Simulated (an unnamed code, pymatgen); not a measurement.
# Li2TiBr4: diffraction from a script

Wanted: positions, intensities and indices of the lines of Li2TiBr4. A made-up structure: cell and coordinates come from a PBEsol relaxation of a made-up starting structure.

Library: pymatgen 2026.9.24; kinematic powder X-ray diffraction, neutral independent atoms without anomalous dispersion, Lorentz-polarisation factor of an unpolarised beam without monochromator. For the neutron runs: kinematic powder neutron diffraction, constant wavelength, bound coherent scattering lengths of natural elements, Lorentz factor 1/(sin² θ cos θ), nuclear scattering alone.

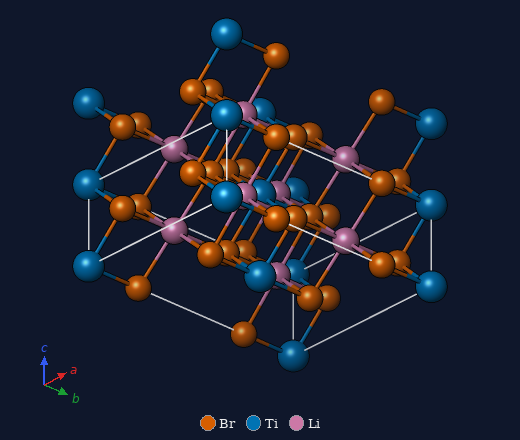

The cell (bromine orange, titanium blue, lithium pink).

## Run 1: X-rays of λ = 0.7293 Å

sample.cif:

```cif
data_sample
_cell_length_a 7.82453
_cell_length_b 10.84564
_cell_length_c 3.57040
_cell_angle_alpha 90.0000
_cell_angle_beta 90.0000
_cell_angle_gamma 90.0000
_space_group_name_H-M_alt 'Cmmm'
_space_group_IT_number 65
loop_
_space_group_symop_operation_xyz
  'x,y,z'
  '-x,-y,-z'
  '-x,-y,z'
  'x,y,-z'
  'x,-y,-z'
  '-x,y,z'
  '-x,y,-z'
  'x,-y,z'
  'x+1/2,y+1/2,z'
  '-x+1/2,-y+1/2,-z'
  '-x+1/2,-y+1/2,z'
  'x+1/2,y+1/2,-z'
  'x+1/2,-y+1/2,-z'
  '-x+1/2,y+1/2,z'
  '-x+1/2,y+1/2,-z'
  'x+1/2,-y+1/2,z'
loop_
_atom_site_label
_atom_site_type_symbol
_atom_site_fract_x
_atom_site_fract_y
_atom_site_fract_z
_atom_site_occupancy
  Br1 Br 0.500000 0.25737 0.000000 1
  Br2 Br 0.24541 0.000000 0.500000 1
  Ti1 Ti 0.000000 0.000000 0.000000 1
  Li1 Li 0.250000 0.250000 0.500000 1
```

Contents of run.py:

```python
from pymatgen.analysis.diffraction.xrd import XRDCalculator
from pymatgen.io.cif import CifParser

s = CifParser("sample.cif", occupancy_tolerance=1.01).parse_structures(primitive=False)[0]
print(s.composition.formula, "|", len(s), "sites | density %.3f g/cm^3" % s.density)
calc = XRDCalculator(wavelength=0.7293, debye_waller_factors={"Br": 0.74, "Ti": 0.93, "Li": 1.46})
pat = calc.get_pattern(s, two_theta_range=(2, 25))
print("two_theta,d_spacing,intensity,reflections")
for tt, d, i, hkls in zip(pat.x, pat.d_hkls, pat.y, pat.hkls):
    if i < 0.1:
        continue
    print(f"{tt:.3f},{d:.4f},{i:.2f}," + " ".join("(" + " ".join(map(str, h["hkl"])) + ")x%d" % h["multiplicity"] for h in hkls))
```

```console
$ python run.py
```

```text
Li4 Ti2 Br8 | 14 sites | density 4.180 g/cm^3
two_theta,d_spacing,intensity,reflections
6.589,6.3455,22.36,(1 1 0)x4
7.711,5.4228,3.04,(0 2 0)x2
10.696,3.9123,1.37,(2 0 0)x2
11.724,3.5704,1.07,(0 0 1)x2
12.759,3.2818,1.08,(1 3 0)x4
13.199,3.1728,80.46,(2 2 0)x4
13.460,3.1117,5.40,(1 1 1)x8
14.047,2.9821,68.55,(0 2 1)x4
15.458,2.7114,53.31,(0 4 0)x2
15.895,2.6372,100.00,(2 0 1)x4
16.535,2.5359,0.99,(3 1 0)x4
17.360,2.4162,0.40,(1 3 1)x8
17.689,2.3717,1.39,(2 2 1)x8
18.835,2.2285,0.48,(2 4 0)x4
19.444,2.1593,0.43,(0 4 1)x4
20.093,2.0903,2.70,(1 5 0)x4
20.317,2.0675,3.07,(3 1 1)x8
21.487,1.9561,20.66,(4 0 0)x2
22.243,1.8905,73.53,(2 4 1)x8
22.860,1.8401,0.29,(4 2 0)x4
23.118,1.8198,0.61,(3 3 1)x8
23.276,1.8076,0.19,(0 6 0)x2
23.325,1.8039,2.67,(1 5 1)x8
23.573,1.7852,15.57,(0 0 2)x2
24.502,1.7185,1.23,(1 1 2)x8
24.545,1.7155,0.24,(4 0 1)x4
24.837,1.6957,0.23,(0 2 2)x4
```

Time and hardware: 1.3 s on 4 threads of AMD EPYC 7B13 (Zen 3), on a shared host, peak memory 0.2 GiB.

27 lines are printed; the strongest is 201 at 15.89° (d = 2.637 Å).

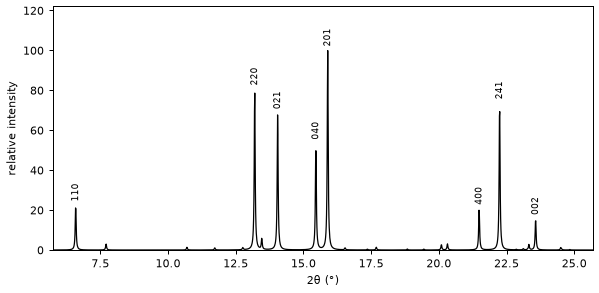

## Run 2: X-rays of λ = 0.7293 Å

Changes to sample.cif:

```diff
@@ -37 +37 @@
-  Ti1 Ti 0.000000 0.000000 0.000000 1
+  Ti1 Ti 0.000000 0.000000 0.000000 0.95
```

```console
$ python run.py
```

```text
Li4 Ti1.9 Br8 | 14 sites | density 4.154 g/cm^3
two_theta,d_spacing,intensity,reflections
6.589,6.3455,20.86,(1 1 0)x4
7.711,5.4228,2.70,(0 2 0)x2
10.696,3.9123,1.22,(2 0 0)x2
11.724,3.5704,0.95,(0 0 1)x2
12.759,3.2818,0.93,(1 3 0)x4
13.199,3.1728,82.91,(2 2 0)x4
13.460,3.1117,4.97,(1 1 1)x8
14.047,2.9821,70.62,(0 2 1)x4
15.458,2.7114,53.30,(0 4 0)x2
15.895,2.6372,100.00,(2 0 1)x4
16.535,2.5359,0.89,(3 1 0)x4
17.360,2.4162,0.31,(1 3 1)x8
17.689,2.3717,1.24,(2 2 1)x8
18.835,2.2285,0.43,(2 4 0)x4
19.444,2.1593,0.38,(0 4 1)x4
20.093,2.0903,2.60,(1 5 0)x4
20.317,2.0675,2.90,(3 1 1)x8
21.487,1.9561,20.67,(4 0 0)x2
22.243,1.8905,73.55,(2 4 1)x8
22.860,1.8401,0.25,(4 2 0)x4
23.118,1.8198,0.54,(3 3 1)x8
23.276,1.8076,0.17,(0 6 0)x2
23.325,1.8039,2.55,(1 5 1)x8
23.573,1.7852,15.58,(0 0 2)x2
24.502,1.7185,1.15,(1 1 2)x8
24.545,1.7155,0.22,(4 0 1)x4
24.837,1.6957,0.20,(0 2 2)x4
```

Run time: 1.3 s on 4 threads of AMD EPYC 7B13 (Zen 3), on a shared host, peak memory 0.2 GiB.

27 lines are printed; the strongest is 201 at 15.89° (d = 2.637 Å), with vacancies on the Ti site 3, x = 0.05.

## Run 3: X-rays of λ = 0.7293 Å

Changes to sample.cif:

```diff
@@ -37 +37 @@
-  Ti1 Ti 0.000000 0.000000 0.000000 0.95
+  Ti1 Ti 0.000000 0.000000 0.000000 0.85
```

```console
$ python run.py
```

```text
Li4 Ti1.7 Br8 | 14 sites | density 4.101 g/cm^3
two_theta,d_spacing,intensity,reflections
6.589,6.3455,17.96,(1 1 0)x4
7.711,5.4228,2.06,(0 2 0)x2
10.696,3.9123,0.93,(2 0 0)x2
11.724,3.5704,0.73,(0 0 1)x2
12.759,3.2818,0.65,(1 3 0)x4
13.199,3.1728,88.01,(2 2 0)x4
13.460,3.1117,4.13,(1 1 1)x8
14.047,2.9821,74.96,(0 2 1)x4
15.458,2.7114,53.29,(0 4 0)x2
15.895,2.6372,100.00,(2 0 1)x4
16.535,2.5359,0.70,(3 1 0)x4
17.360,2.4162,0.17,(1 3 1)x8
17.689,2.3717,0.95,(2 2 1)x8
18.835,2.2285,0.32,(2 4 0)x4
19.444,2.1593,0.28,(0 4 1)x4
20.093,2.0903,2.38,(1 5 0)x4
20.317,2.0675,2.57,(3 1 1)x8
21.487,1.9561,20.68,(4 0 0)x2
22.243,1.8905,73.60,(2 4 1)x8
22.860,1.8401,0.19,(4 2 0)x4
23.118,1.8198,0.42,(3 3 1)x8
23.276,1.8076,0.14,(0 6 0)x2
23.325,1.8039,2.31,(1 5 1)x8
23.573,1.7852,15.59,(0 0 2)x2
24.502,1.7185,0.99,(1 1 2)x8
24.545,1.7155,0.17,(4 0 1)x4
24.837,1.6957,0.16,(0 2 2)x4
```

Run time: 1.3 s on 4 threads of AMD EPYC 7B13 (Zen 3) (shared host), peak memory 0.2 GiB.

27 lines are printed; the strongest is 201 at 15.89° (d = 2.637 Å), with vacancies on the Ti site 3, x = 0.15.

## Run 4: X-rays of λ = 0.7293 Å

Changes to sample.cif:

```diff
@@ -37 +37 @@
-  Ti1 Ti 0.000000 0.000000 0.000000 0.85
+  Ti1 Ti 0.000000 0.000000 0.000000 0.7
```

```console
$ python run.py
```

```text
Li4 Ti1.4 Br8 | 14 sites | density 4.023 g/cm^3
two_theta,d_spacing,intensity,reflections
6.589,6.3455,13.91,(1 1 0)x4
7.711,5.4228,1.25,(0 2 0)x2
10.696,3.9123,0.57,(2 0 0)x2
11.724,3.5704,0.44,(0 0 1)x2
12.759,3.2818,0.32,(1 3 0)x4
13.199,3.1728,96.21,(2 2 0)x4
13.460,3.1117,2.99,(1 1 1)x8
14.047,2.9821,81.92,(0 2 1)x4
15.458,2.7114,53.27,(0 4 0)x2
15.895,2.6372,100.00,(2 0 1)x4
16.535,2.5359,0.45,(3 1 0)x4
17.689,2.3717,0.58,(2 2 1)x8
18.835,2.2285,0.18,(2 4 0)x4
19.444,2.1593,0.16,(0 4 1)x4
20.093,2.0903,2.07,(1 5 0)x4
20.317,2.0675,2.10,(3 1 1)x8
21.487,1.9561,20.70,(4 0 0)x2
22.243,1.8905,73.67,(2 4 1)x8
22.860,1.8401,0.12,(4 2 0)x4
23.118,1.8198,0.26,(3 3 1)x8
23.325,1.8039,1.97,(1 5 1)x8
23.573,1.7852,15.62,(0 0 2)x2
24.502,1.7185,0.77,(1 1 2)x8
24.545,1.7155,0.10,(4 0 1)x4
```

Run time: 1.3 s on 4 threads of AMD EPYC 7B13 (Zen 3) (shared host), peak memory 0.2 GiB.

24 lines are printed; the strongest is 201 at 15.89° (d = 2.637 Å), with vacancies on the Ti site 3, x = 0.3.

## Run 5: neutrons of λ = 1.594 Å

Changes to sample.cif:

```diff
@@ -37 +37 @@
-  Ti1 Ti 0.000000 0.000000 0.000000 0.7
+  Ti1 Ti 0.000000 0.000000 0.000000 1
```

Contents of run.py:

```python
from pymatgen.analysis.diffraction.neutron import NDCalculator
from pymatgen.io.cif import CifParser

s = CifParser("sample.cif", occupancy_tolerance=1.01).parse_structures(primitive=False)[0]
print(s.composition.formula, "|", len(s), "sites | density %.3f g/cm^3" % s.density)
calc = NDCalculator(wavelength=1.594, debye_waller_factors={"Br": 0.9, "Ti": 0.96, "Li": 1.59})
pat = calc.get_pattern(s, two_theta_range=(5, 55))
print("two_theta,d_spacing,intensity,reflections")
for tt, d, i, hkls in zip(pat.x, pat.d_hkls, pat.y, pat.hkls):
    if i < 0.1:
        continue
    print(f"{tt:.3f},{d:.4f},{i:.2f}," + " ".join("(" + " ".join(map(str, h["hkl"])) + ")x%d" % h["multiplicity"] for h in hkls))
```

```console
$ python run.py
```

```text
Li4 Ti2 Br8 | 14 sites | density 4.180 g/cm^3
two_theta,d_spacing,intensity,reflections
14.431,6.3455,2.01,(1 1 0)x4
28.110,3.2818,2.21,(1 3 0)x4
29.097,3.1728,100.00,(2 2 0)x4
29.682,3.1117,1.67,(1 1 1)x8
31.003,2.9821,88.28,(0 2 1)x4
34.188,2.7114,12.15,(0 4 0)x2
35.181,2.6372,23.47,(2 0 1)x4
36.636,2.5359,0.85,(3 1 0)x4
38.520,2.4162,3.19,(1 3 1)x8
44.271,2.1152,1.57,(3 3 0)x4
45.349,2.0675,0.19,(3 1 1)x8
48.088,1.9561,6.40,(4 0 0)x2
49.869,1.8905,23.52,(2 4 1)x8
51.947,1.8198,0.94,(3 3 1)x8
53.032,1.7852,5.38,(0 0 2)x2
```

It took 1.3 s on 4 threads of AMD EPYC 7B13 (Zen 3) (shared host), peak memory 0.2 GiB.

15 lines are printed; the strongest is 220 at 29.10° (d = 3.173 Å).

**Reading.** The cell of run 1 is orthorhombic, Cmmm. All indices obey h+k=2n, so the lattice is C-centred (C). The space group sets no further condition on zones or rows. Absences alone leave C222, Cmm2, C2mm, Cm2m and Cmmm; intensities must choose among them.

[Logs are printed without paths, hosts, clocks, repeated set-up lines and the standing remarks that a program may print on its own settings, such as how far it seeks lower states.]

[A formula made up here can match a known compound.]
